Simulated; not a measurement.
System: armchair BP nanoribbon (N = 8, H edges).

The structure is that after relaxation.

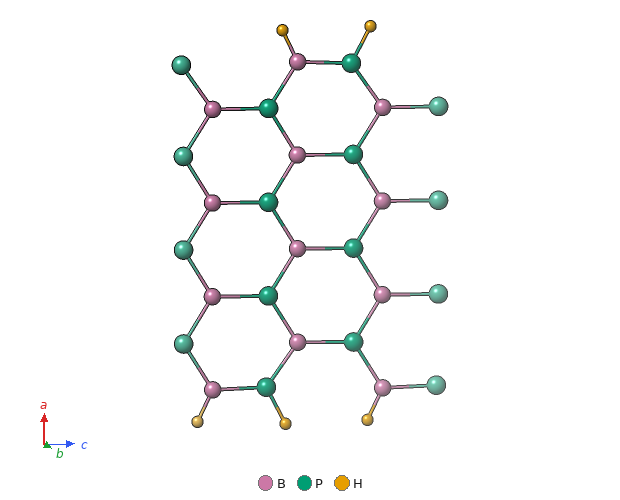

The structure (boron pink, phosphorus teal, hydrogen orange). Some periodic images of atoms are drawn too.

The cell holds 20 atoms: 8 B, 8 P and 4 H. Its edges and angles: a = 20.666 Å, b = 7.000 Å, c = 5.806 Å, α = 90.0°, β = 90.0°, γ = 90.0°. Vacuum lies along a and b. The structure's axis is c.

```xyz
20
Lattice="20.6660 0.0000 0.0000 0.0000 7.0000 0.0000 0.0000 0.0000 5.8056" Properties=species:S:1:pos:R:3
B     4.7822    3.5000    5.8337
B     7.9439    3.5000    0.0178
B    11.1257    3.5000    0.0215
B    14.3032    3.5000    0.0290
P     4.8509    3.5000    1.8623
P     7.9487    3.5000    1.9328
P    11.1271    3.5000    1.9367
P    14.3148    3.5000    1.9401
H    16.9628    3.5000    2.4136
H     3.6010    3.5000    2.5167
B     6.3628    3.5000    2.9318
B     9.5403    3.5000    2.9243
B    12.7221    3.5000    2.9206
B    15.8838    3.5000    2.9309
P     6.3512    3.5000    4.8430
P     9.5389    3.5000    4.8395
P    12.7173    3.5000    4.8356
P    15.8151    3.5000    4.7651
H     3.7032    3.5000    5.3164
H    17.0650    3.5000    5.4195
```

Level of theory: DFT PBE, plane waves, PAW; relaxation at a fixed period. Settings: stretch 1.04, cutoff 420 eV, 1×1×11 k-mesh, Fermi-Dirac occupations, smearing width 0.05 eV, PAW set soft 2. Values taken over the cell's volume include its vacuum.

Question: What does the calculation give for the electronic bands?

The 68 valence electrons fill 34 bands exactly, which allows a gap. On this path the gap is direct, 1.03 eV, with the valence top at Γ and the conduction bottom at Γ.

Electronic bands along the path, in eV, zero at the Fermi level:

```
point  band 31  band 32  band 33  band 34  band 35  band 36  band 37  band 38
    Γ    -1.49    -1.11    -1.01    -0.51     0.51     0.79     0.95     1.26
    Z    -2.24    -2.24    -1.55    -1.55     1.44     1.44     2.21     2.21
```

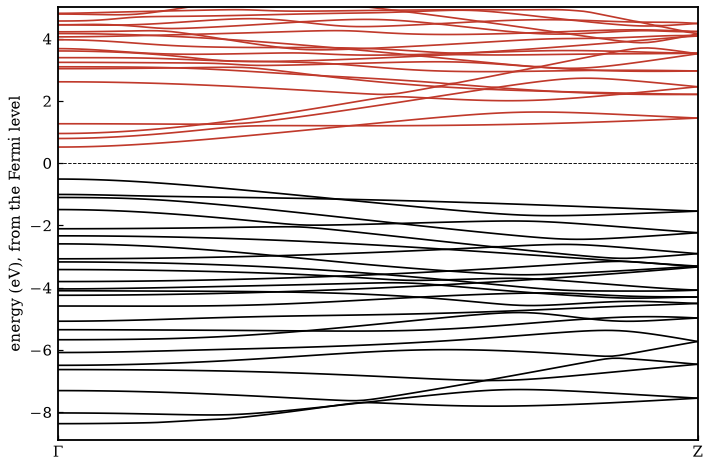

Electronic bands along the path; lines of filled and empty bands in two colours.

Run time: 3.2 min on 4 threads of Arm Neoverse N1, shared host (relaxation of atoms and bands, PBE, B2P2H, 20 atoms, k-mesh 1×1×11, cutoff 420 eV).

[Logs are printed without paths, hosts, clocks, repeated set-up lines and the standing remarks that a program may print on its own settings, such as how far it seeks lower states.]

[Hosts, paths, dates, database ids (printed as entryN), source tags and the programs' standing remarks are cut or masked in the printed files.]
